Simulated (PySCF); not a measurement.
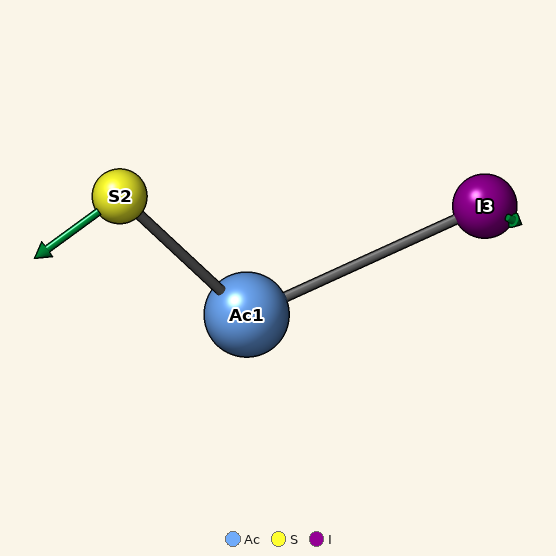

The arrows show one normal mode. Charge 0, singlet. Harmonic vibrations computed with RKS-based PBE0, Ac Stuttgart RSC 1997 with ECP60, S def2-TZVP, I def2-TZVP with ECP28; scalar-relativistic core potentials; density fitting (PySCF 2.14.0) at a stationary point of the same level.

What kind of motion is it?

Mostly I–Ac–S bending.

Estimate its harmonic wavenumber.

57 cm⁻¹, symmetry a' in Cs, infrared intensity 8.4 km/mol; it is mode 1 of 3 counted from the lowest.

The search tried a few shapes and spins; others may lie lower.

The PySCF run behind this (3 atoms in its input) took 2.2 min (wall time) on 8 threads (processor not recorded).
